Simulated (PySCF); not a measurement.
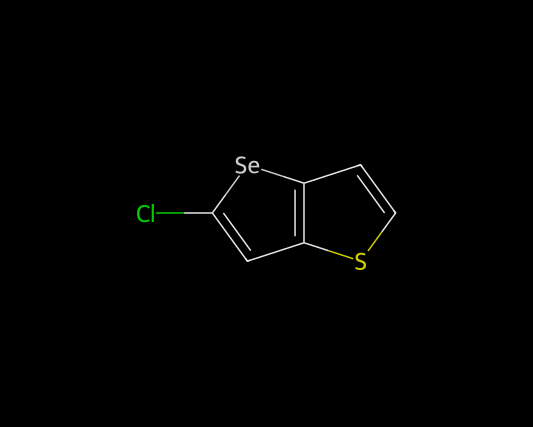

Structural formula above. Computed geometry: GFN2-xTB optimisation. No frequency run is at hand to confirm it as a minimum.

What does the molecule look like in three dimensions?

It has 12 atoms: 6 carbon, 3 hydrogen, 1 chlorine, 1 sulfur and 1 selenium (C₆H₃ClSSe). SMILES: `Clc1cc2sccc2[se]1`. Independent rings (smallest set): 2 of 5 members, 2 of them aromatic. Among its groups: C–Cl bond. This geometry has Cs symmetry. All atoms lie on one plane. Coordination: 6 C trigonal planar; 1 S bent; 1 Se bent.

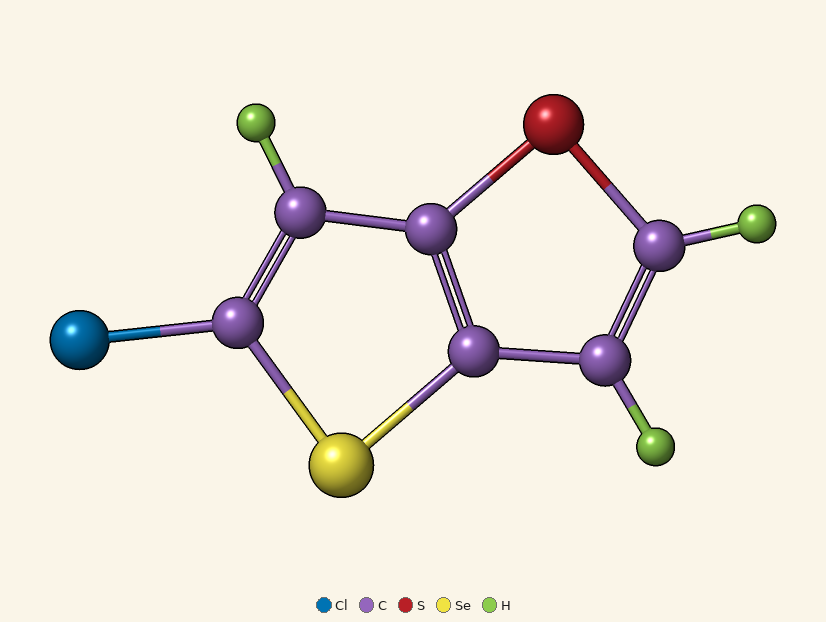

Run time: the TDDFT PBE0/def2-SVPD run behind this (12 atoms in its input) took 65 s of wall time on one thread (processor not recorded).
